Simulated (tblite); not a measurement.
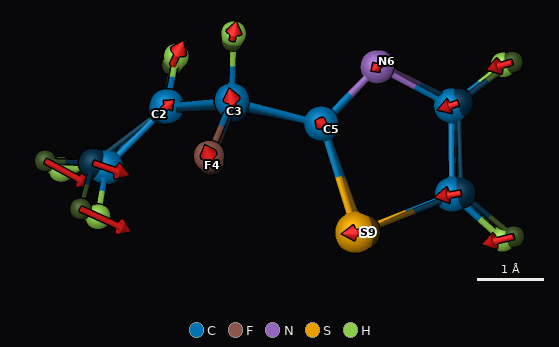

A relaxation of C₆H₆FNS. The starting structure is drawn faded, the final one solid; red arrows show the displacements, 3 times their true length. The two geometries are superimposed by the best rigid fit.

A ball-and-stick model, seen face on.

These are results of GFN2-xTB geometry optimisation, gas phase (tblite), not measurements. 

> What did the optimiser do to the structure, and how much energy did it gain?

An H atom moves most after the best rigid fit: 0.32 Å. Largest moves by element: H 0.32 Å, C 0.22 Å, F 0.14 Å, S 0.12 Å, N 0.07 Å. Near-neighbour distances that change, for instance: C–N 1.321 → 1.285 Å, C–N 1.386 → 1.352 Å, C–C 1.531 → 1.506 Å, C–F 1.356 → 1.378 Å. Among the angles between lasting bonds that change: C–C–C 114.3° → 109.1°, C–C–H 106.8° → 110.7°, C–C–H 119.9° → 122.7°. After 68 geometry steps the energy has fallen by 0.151 eV. Cost: 0.33 s on 1 thread of Arm Neoverse V2, on a shared host.
